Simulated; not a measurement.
# Electrostatic potential of Mo(310)

A slab of Mo(310) between vacuum on both sides (LDA, 20 × 12 k-points in the plane). The curve is the electrostatic potential energy of an electron, averaged over planes parallel to the surface; zero is the Fermi level.

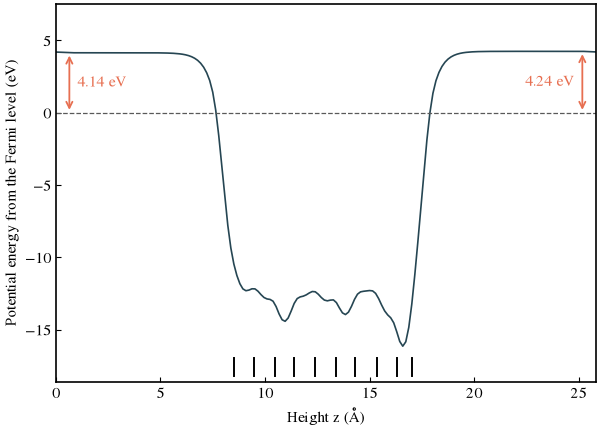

Away from the slab the potential is flat, and its height above the Fermi level is the work function: 4.24 eV on the upper face and 4.14 eV on the lower one. The difference of 0.10 eV is the step that the slab's dipole makes between its two sides. The ticks at the foot mark the ten atomic layers, 8.5 Å from the first to the last. Near the lower face the layers keep the bulk's spacing, near the upper one they are relaxed. Near the atoms the curve depends on how their cores are smoothed; only its flat parts count here.

Unless a measurement is named, the values are calculated.

The run (SCF and DOS, LDA, Mo, 10 atoms, k-mesh 20×12×1, cutoff 420 eV) took 6.2 min on 4 threads of Arm Neoverse V1, shared host.
